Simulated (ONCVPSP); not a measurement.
## Pseudopotential generation for Lr

- system: lawrencium (Lr, Z = 103), core [Xe] 4f14, reference valence 5d10 5f14 6s2 6p6 7s1 (an ion of charge +2), valence charge 35.
- method: ONCV potential, PBE, scalar-relativistic, made with ONCVPSP 4.0.1

## Summary

- outcome: generated, with a ghost state
- cutoffs needed: 81 Ha and 91 Ha (the cutoffs at which the residual kinetic energy of the hardest occupied pseudo-wave falls to 1 and 0.1 mHa per electron)
- ghost test: GHOST(-) flagged for s at -683.2 eV, p at -321.8 eV; GHOST(+) flagged for s at 193.4 eV
- largest excitation error: -13 meV (all-electron minus pseudo) for 5d10 5f14 6s2 6p6 7s0, out of 4 test configurations
- range over which the phases arctan(r R′/R) at the test radius agree within 0.05 rad (a looser test near the poles than one of phase shifts): s: over the whole range computed; p: up to about 4.9 Ha; d: over the whole range computed; f: over the whole range computed
- hardware: 1 CPU thread, shared host
- wall time: 9.1 s

## Remarks

The potential has a bound ghost state, so it can't be used as it stands. Warnings of the program, in the generation or the tests: wellstate: negative energy specified for n= 6 l= 2; wellstate: negative energy specified for n= 7 l= 1.

## Input file
```
# ATOM AND REFERENCE CONFIGURATION
# atsym  z   nc   nv     iexc    psfile
  Lr 103.00   12    5        4      upf
#
#   n    l    f
    1    0    2.00
    2    0    2.00
    2    1    6.00
    3    0    2.00
    3    1    6.00
    3    2   10.00
    4    0    2.00
    4    1    6.00
    4    2   10.00
    4    3   14.00
    5    0    2.00
    5    1    6.00
    5    2   10.00
    5    3   14.00
    6    0    2.00
    6    1    6.00
    7    0    1.00
#
# PSEUDOPOTENTIAL AND OPTIMIZATION
# lmax
    3
#
#   l,   rc,      ep,       ncon, nbas, qcut
    0    1.75    0.00    5    8    5.30
    1    2.20    0.00    4    7    5.30
    2    1.05    0.00    4    9   15.10
    3    1.10    0.00    4    8   13.60
#
# LOCAL POTENTIAL
# lloc, lpopt,  rc(5),   dvloc0
    4    5    0.75    6.00
#
# VANDERBILT-KLEINMAN-BYLANDER PROJECTORs
# l, nproj, debl
    0    2    1.80
    1    2    1.10
    2    3    2.40
    3    1    1.20
#
# MODEL CORE CHARGE
# icmod, fcfact, rcfact
    0    0.00    0.00
#
# LOG DERIVATIVE ANALYSIS
# epsh1, epsh2, depsh
   -8.00    5.00    0.04
#
# OUTPUT GRID
# rlmax, drl
    6.00    0.01
#
# TEST CONFIGURATIONS
# ncnf
    4
# nvcnf
#   n    l    f
    6
    5    2   10.00
    5    3   14.00
    6    0    2.00
    6    1    6.00
    7    0    2.00
    7    1    1.00
#
    5
    5    2   10.00
    5    3   14.00
    6    0    2.00
    6    1    6.00
    7    0    2.00
#
    5
    5    2   10.00
    5    3   14.00
    6    0    2.00
    6    1    6.00
    7    0    0.00
#
    7
    5    2   10.00
    5    3   14.00
    6    0    2.00
    6    1    6.00
    7    0    1.50
    6    2    0.50
    7    1    1.00
#
```

Command:
```bash
oncvpsp.x < Lr.dat > Lr.out
```

## Log (extracts)
```
ONCVPSP  (Optimized Norm-Conservinng Vanderbilt PSeudopotential)
scalar-relativistic version 4.0.1

#   n    l    f        energy (Ha)
    1    0    2.00    -5.6729016E+03
    2    0    2.00    -1.1104357E+03
    2    1    6.00    -8.7622271E+02
    3    0    2.00    -2.9045856E+02
    3    1    6.00    -2.2715889E+02
    3    2   10.00    -1.8239257E+02
    4    0    2.00    -7.9101387E+01
    4    1    6.00    -5.8572676E+01
    4    2   10.00    -4.1508437E+01
    4    3   14.00    -2.4588934E+01
    5    0    2.00    -1.8969606E+01
    5    1    6.00    -1.2340274E+01
    5    2   10.00    -6.4133742E+00
    5    3   14.00    -1.0371770E+00
    6    0    2.00    -3.2196825E+00
    6    1    6.00    -1.6967604E+00
    7    0    1.00    -6.7168707E-01

Reference configufation results
  iterations    29
  all-electron total energy (Ha)   -3.75485237D+04

Begin loop to  construct optimized pseudo wave functions
and semi-local pseudopoentials for all angular momenta

Calculating optimized projector #   1

 for l=   0

    Fraction of norm inside rc  0.927925
    Optimizing pswf for qcut=   5.31 a_B^-1,  ecut=  14.11 Ha
    Residual kinetic energy error=  7.13D-03 Ha

    Energy error per electron        Cutoff
         Ha          eV             Ha
         0.01000     0.27211       13.46
         0.00100     0.02721       45.01
         0.00010     0.00272       55.64
         0.00001     0.00027       62.67

Calculating optimized projector #   2

 for l=   0

    Fraction of norm inside rc  0.071678
    Optimizing pswf for qcut=   5.31 a_B^-1,  ecut=  14.11 Ha
    Residual kinetic energy error=  2.85D-03 Ha

    Energy error per electron        Cutoff
         Ha          eV             Ha
         0.01000     0.27211       11.39
         0.00100     0.02721       17.99
         0.00010     0.00272       50.41
         0.00001     0.00027       62.08

WARNING wellstate: negative energy specified for n= 7 l=  1
WARNING scattering state with energy  0.25000000
WARNING will be used for the first projector

   Wellstate for l =  1  n =  8
     eigenvalue =   0.2500
     asymptotic potential =   0.7500
     half-point radius =  5.2647

Calculating optimized projector #   1

 for l=   1

    Fraction of norm inside rc  0.911409
    Optimizing pswf for qcut=   5.31 a_B^-1,  ecut=  14.07 Ha
    Residual kinetic energy error=  1.39D-05 Ha

    Energy error per electron        Cutoff
         Ha          eV             Ha
         0.01000     0.27211        5.61
         0.00100     0.02721        7.09
         0.00010     0.00272       10.23
         0.00001     0.00027       16.63

Calculating optimized projector #   2

 for l=   1

    Fraction of norm inside rc  0.073617
    Optimizing pswf for qcut=   5.31 a_B^-1,  ecut=  14.07 Ha
    Residual kinetic energy error=  5.94D-05 Ha

    Energy error per electron        Cutoff
         Ha          eV             Ha
         0.01000     0.27211        4.93
         0.00100     0.02721        6.93
         0.00010     0.00272       13.13
         0.00001     0.00027       32.77

WARNING wellstate: negative energy specified for n= 6 l=  2
WARNING scattering state with energy  0.25000000
WARNING will be used for the first projector

   Wellstate for l =  2  n =  7
     eigenvalue =   0.2500
     asymptotic potential =   0.7500
     half-point radius =  3.9163

   Wellstate for l =  2  n =  8
     eigenvalue =   2.6500
     asymptotic potential =   3.1500
     half-point radius =  2.9581

Calculating optimized projector #   1

 for l=   2

    Fraction of norm inside rc  0.918110
    Optimizing pswf for qcut=  15.12 a_B^-1,  ecut= 114.27 Ha
    Residual kinetic energy error=  3.24D-08 Ha

    Energy error per electron        Cutoff
         Ha          eV             Ha
         0.01000     0.27211       58.66
         0.00100     0.02721       70.68
         0.00010     0.00272       80.91
         0.00001     0.00027       89.33

Calculating optimized projector #   2

 for l=   2

    Fraction of norm inside rc  0.018060
    Optimizing pswf for qcut=  15.12 a_B^-1,  ecut= 114.27 Ha
    Residual kinetic energy error=  7.10D-08 Ha

    Energy error per electron        Cutoff
         Ha          eV             Ha
         0.01000     0.27211       42.84
         0.00100     0.02721       56.44
         0.00010     0.00272       68.07
         0.00001     0.00027       76.94

Calculating optimized projector #   3

 for l=   2

    Fraction of norm inside rc  0.021452
    Optimizing pswf for qcut=  15.12 a_B^-1,  ecut= 114.27 Ha
    Residual kinetic energy error=  1.48D-07 Ha

    Energy error per electron        Cutoff
         Ha          eV             Ha
         0.01000     0.27211       45.01
         0.00100     0.02721       58.52
         0.00010     0.00272       69.45
         0.00001     0.00027       77.99

Calculating optimized projector #   1

 for l=   3

    Fraction of norm inside rc  0.682815
    Optimizing pswf for qcut=  13.61 a_B^-1,  ecut=  92.68 Ha
    Residual kinetic energy error=  7.56D-05 Ha

    Energy error per electron        Cutoff
         Ha          eV             Ha
         0.01000     0.27211       70.09
         0.00100     0.02721       81.35
         0.00010     0.00272       91.08
         0.00001     0.00027      210.37

Construct Vanderbilt / Kleinmman-Bylander projectors

B matrix Hermiticity error, ll=   0
   1   2    4.3687E-04

  Orthonormal projector coefficients  3.0455E+01  3.0150E+00

B matrix Hermiticity error, ll=   1
   1   2   -1.9990E-04

  Orthonormal projector coefficients  1.8561E+01  1.0522E+00

B matrix Hermiticity error, ll=   2
   1   2   -1.3979E-03
   1   3    1.9273E-03
   2   3    1.0432E-04

  Orthonormal projector coefficients  2.0284E+01  4.9570E+00  7.8763E-01

Pseudoatom total energy -563.327066

Diagnostic tests using Vanderbilt-Kleinman-Bylander pseudopotentials
  1 or more projectors used as specified by nproj input data

   l    rcore       rmatch      e in        delta e   norm test  slope test

   0   1.7507073   1.8038626  -3.2196825   0.0000011   1.0002257   1.0002211
   0   1.7507073   1.8038626  -0.6716871   0.0000065   1.0000570   1.0000491

   1   2.2107253   2.2778477  -1.6967604  -0.0000002   1.0001362   1.0001394
   1   2.2107253   2.2778477   0.2500000   0.0000170   1.0002308   1.0002308

   2   1.0528953   1.0848635  -6.4133742   0.0000594   1.0005773   1.0006286
   2   1.0528953   1.0848635   0.2500000   0.0004431   1.0010044   1.0010044
   2   1.0528953   1.0848635   2.6500000   0.0006778   1.0009591   1.0009591

   3   1.1045084   1.1380437  -1.0371770   0.0000299   1.0000099   0.9999958

 Testing for bound ghosts
   n   l    E NL Schr. Eq   E Basis Diag.   E Cutoff

       0                      -25.108617     86.24  WARNING - GHOST(-)
   1   0       -3.219681       -3.219670     86.24
   2   0       -0.671681       -0.641960     86.24

       1                      -11.826641     45.85  WARNING - GHOST(-)
   2   1       -1.696761       -1.696720     45.85

   3   2       -6.413315       -6.413312    501.94

   4   3       -1.037147       -1.033171    242.76

 Testing for highly-localized positive-energy ghosts
       l    <radius>/rc     E Basis Diag.   E Cutoff

       0        0.756555        7.106081     86.24  WARNING - GHOST(+)

Test configuration 0

   n   l     f        eae           eps        diff
   1   0  2.0000-5672.90160375
   2   0  2.0000-1110.43569129
   2   1  6.0000 -876.22270992
   3   0  2.0000 -290.45856294
   3   1  6.0000 -227.15889048
   3   2 10.0000 -182.39257291
   4   0  2.0000  -79.10138685
   4   1  6.0000  -58.57267608
   4   2 10.0000  -41.50843688
   4   3 14.0000  -24.58893399
   5   0  2.0000  -18.96960566
   5   1  6.0000  -12.34027405
   5   2 10.0000   -6.41337416   -6.41331472    5.94D-05
   5   3 14.0000   -1.03717700   -1.03714713    2.99D-05
   6   0  2.0000   -3.21968246   -3.21968137    1.09D-06
   6   1  6.0000   -1.69676038   -1.69676057   -1.95D-07
   7   0  1.0000   -0.67168707   -0.67168057    6.50D-06

    Total energies and differences
      AE_ref= -3.75485237D+04  AE_tst= -3.75485237D+04  dif=  0.00D+00
      PS_ref= -5.63327066D+02  PS_tst= -5.63327066D+02  dif=  2.27D-13
      PSP excitation error= -2.27D-13

Test configuration 1

   n   l     f        eae           eps        diff
   1   0  2.0000-5672.38750941
   2   0  2.0000-1109.92313423
   2   1  6.0000 -875.71015353
   3   0  2.0000 -289.94727686
   3   1  6.0000 -226.64762712
   3   2 10.0000 -181.88128770
   4   0  2.0000  -78.59012252
   4   1  6.0000  -58.06141515
   4   2 10.0000  -40.99720241
   4   3 14.0000  -24.07780618
   5   0  2.0000  -18.45855147
   5   1  6.0000  -11.82908382
   5   2 10.0000   -5.90201384   -5.90166425    3.50D-04
   5   3 14.0000   -0.52644101   -0.52625130    1.90D-04
   6   0  2.0000   -2.70816680   -2.70815889    7.91D-06
   6   1  6.0000   -1.18884168   -1.18890704   -6.54D-05
   7   0  2.0000   -0.24160307   -0.24159993    3.15D-06
   7   1  1.0000   -0.06971017   -0.06971389   -3.71D-06

    Total energies and differences
      AE_ref= -3.75485237D+04  AE_tst= -3.75492102D+04  dif= -6.86D-01
      PS_ref= -5.63327066D+02  PS_tst= -5.64013957D+02  dif= -6.87D-01
      PSP excitation error=  4.36D-04

Test configuration 2

   n   l     f        eae           eps        diff
   1   0  2.0000-5672.58641184
   2   0  2.0000-1110.12178138
   2   1  6.0000 -875.90882042
   3   0  2.0000 -290.14566293
   3   1  6.0000 -226.84601072
   3   2 10.0000 -182.07967382
   4   0  2.0000  -78.78845316
   4   1  6.0000  -58.25974410
   4   2 10.0000  -41.19552645
   4   3 14.0000  -24.27611388
   5   0  2.0000  -18.65679554
   5   1  6.0000  -12.02734663
   5   2 10.0000   -6.10029935   -6.10002398    2.75D-04
   5   3 14.0000   -0.72457703   -0.72450072    7.63D-05
   6   0  2.0000   -2.90618381   -2.90625935   -7.55D-05
   6   1  6.0000   -1.38665438   -1.38682719   -1.73D-04
   7   0  2.0000   -0.42159427   -0.42159400    2.61D-07

    Total energies and differences
      AE_ref= -3.75485237D+04  AE_tst= -3.75490682D+04  dif= -5.45D-01
      PS_ref= -5.63327066D+02  PS_tst= -5.63871935D+02  dif= -5.45D-01
      PSP excitation error=  3.35D-04

Test configuration 3

   n   l     f        eae           eps        diff
   1   0  2.0000-5673.24858459
   2   0  2.0000-1110.78078713
   2   1  6.0000 -876.56777548
   3   0  2.0000 -290.80218349
   3   1  6.0000 -227.50248099
   3   2 10.0000 -182.73619147
   4   0  2.0000  -79.44504503
   4   1  6.0000  -58.91632916
   4   2 10.0000  -41.85205754
   4   3 14.0000  -24.93242455
   5   0  2.0000  -19.31305772
   5   1  6.0000  -12.68388128
   5   2 10.0000   -6.75716411   -6.75740390   -2.40D-04
   5   3 14.0000   -1.37999916   -1.38001519   -1.60D-05
   6   0  2.0000   -3.56348784   -3.56335772    1.30D-04
   6   1  6.0000   -2.03497069   -2.03471007    2.61D-04

    Total energies and differences
      AE_ref= -3.75485237D+04  AE_tst= -3.75477188D+04  dif=  8.05D-01
      PS_ref= -5.63327066D+02  PS_tst= -5.62521648D+02  dif=  8.05D-01
      PSP excitation error= -4.81D-04

Test configuration 4

   n   l     f        eae           eps        diff
   1   0  2.0000-5672.37305116
   2   0  2.0000-1109.90763354
   2   1  6.0000 -875.69463449
   3   0  2.0000 -289.93204381
   3   1  6.0000 -226.63240429
   3   2 10.0000 -181.86597202
   4   0  2.0000  -78.57492561
   4   1  6.0000  -58.04619639
   4   2 10.0000  -40.98195531
   4   3 14.0000  -24.06260002
   5   0  2.0000  -18.44317823
   5   1  6.0000  -11.81357350
   5   2 10.0000   -5.88615961   -5.88592871    2.31D-04
   5   3 14.0000   -0.51031066   -0.51023050    8.02D-05
   6   0  2.0000   -2.69124157   -2.69144634   -2.05D-04
   6   1  6.0000   -1.17379331   -1.17394248   -1.49D-04
   7   0  1.5000   -0.23643658   -0.23644009   -3.51D-06
   6   2  0.5000   -0.10109853   -0.10104568    5.29D-05
   7   1  1.0000   -0.06876797   -0.06877663   -8.66D-06

    Total energies and differences
      AE_ref= -3.75485237D+04  AE_tst= -3.75491431D+04  dif= -6.19D-01
      PS_ref= -5.63327066D+02  PS_tst= -5.63946804D+02  dif= -6.20D-01
      PSP excitation error=  3.03D-04
```

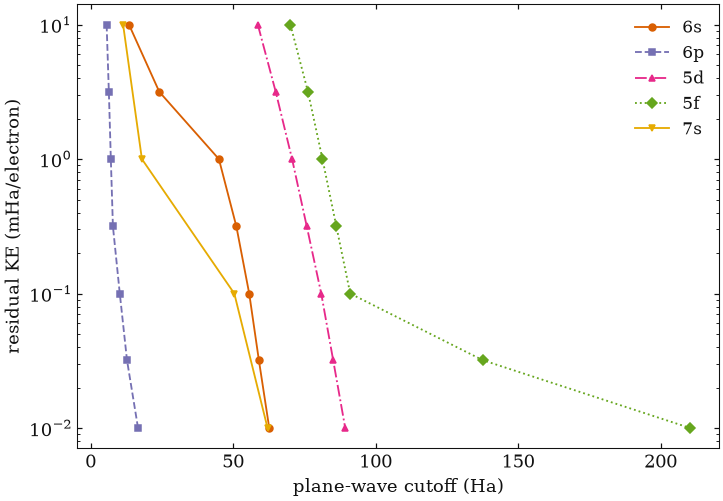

*Residual kinetic energy of the pseudo-waves (the first of each channel, and further valence shells) beyond the plane-wave cutoff, as the generator prints it.*

- Cutoffs for the occupied states: 81 Ha for 1 mHa and 91 Ha for 0.1 mHa per electron. The first is set by 5f.
- Hardest wave at 1 mHa per electron: 5f, with rc = 1.10 bohr and qcut = 13.6 1/bohr. The optimisation minimises, but can't always remove, the kinetic energy above qcut²/2 = 92.5 Ha, and a larger rc would as a rule soften the wave at some cost in transferability.
- Cutoffs for 1 mHa per electron: 5f: 81 Ha; 5d: 71 Ha; 6s: 45 Ha; 7s: 18 Ha; 6p: 7.1 Ha. The potential isn't sound: its ghost test gives GHOST(-) flagged for s at -683.2 eV, p at -321.8 eV; GHOST(+) flagged for s at 193.4 eV.

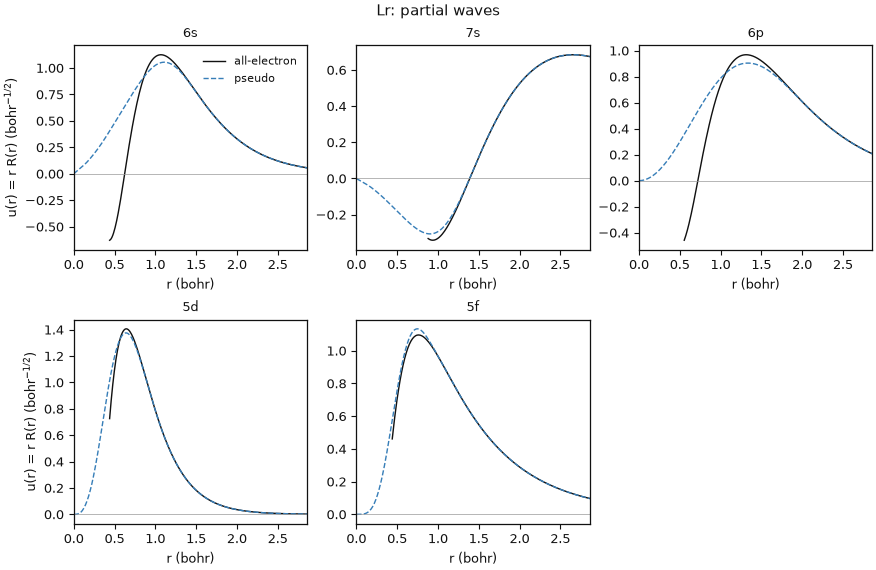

*Partial waves u(r) = r R(r), all-electron (solid) and pseudo (dashed). The innermost oscillations of some all-electron curves aren't drawn. Reference configuration 5d10 5f14 6s2 6p6 7s1.*

- Matching radii: 6s at 1.75 bohr; 7s at 1.75 bohr; 6p at 2.20 bohr; 5d at 1.05 bohr; 5f at 1.10 bohr. The curves merge smoothly, so the plot gives these only roughly.
- Nodes of the pseudo-waves: 6s has no node; 7s has a node at about 1.4 bohr; 6p has no node; 5d has no node; 5f has no node. A node in 7s is expected, since a lower shell of the same l is also in the valence and the two must stay orthogonal.

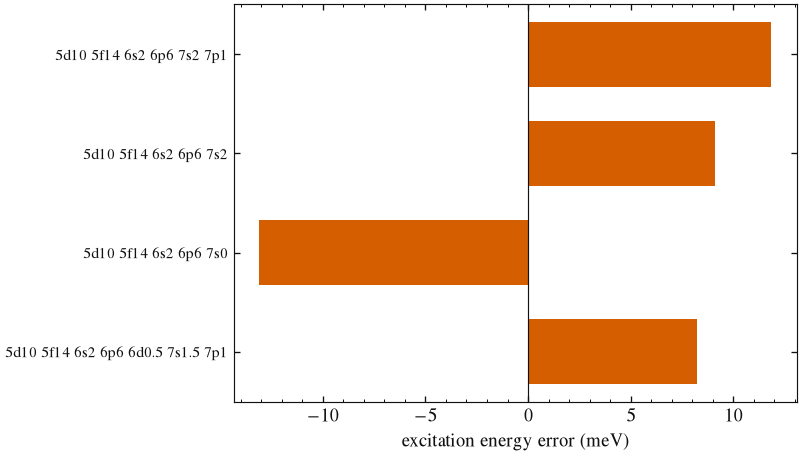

*Errors, all-electron minus pseudo, of the energies of valence configurations relative to the unpolarised reference 5d10 5f14 6s2 6p6 7s1.*

- Worst configuration: 5d10 5f14 6s2 6p6 7s0 (charge +3): the error is -13 meV on an all-electron energy of +21.90 eV relative to the reference, or 0.06 %.
- Configurations within 10 meV and within 50 meV: 2 and 4 of 4.

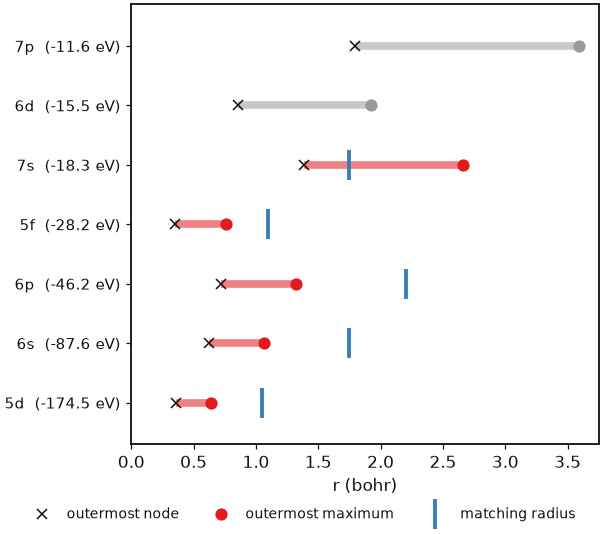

*Outer shells of the all-electron reference atom: each bar runs from the outermost node (or the nucleus) to the outermost maximum of u(r); the tick is the radius chosen for the pseudo-wave. Shells without a tick have no pseudo-wave of their own. Levels, nodes and maxima are from ld1.x, scalar-relativistic.*

- Radii against the shells: 5d: 1.05 bohr, outside the maximum; 6s: 1.75 bohr, outside the maximum; 6p: 2.20 bohr, outside the maximum; 5f: 1.10 bohr, outside the maximum; 7s: 1.75 bohr, between node and maximum.
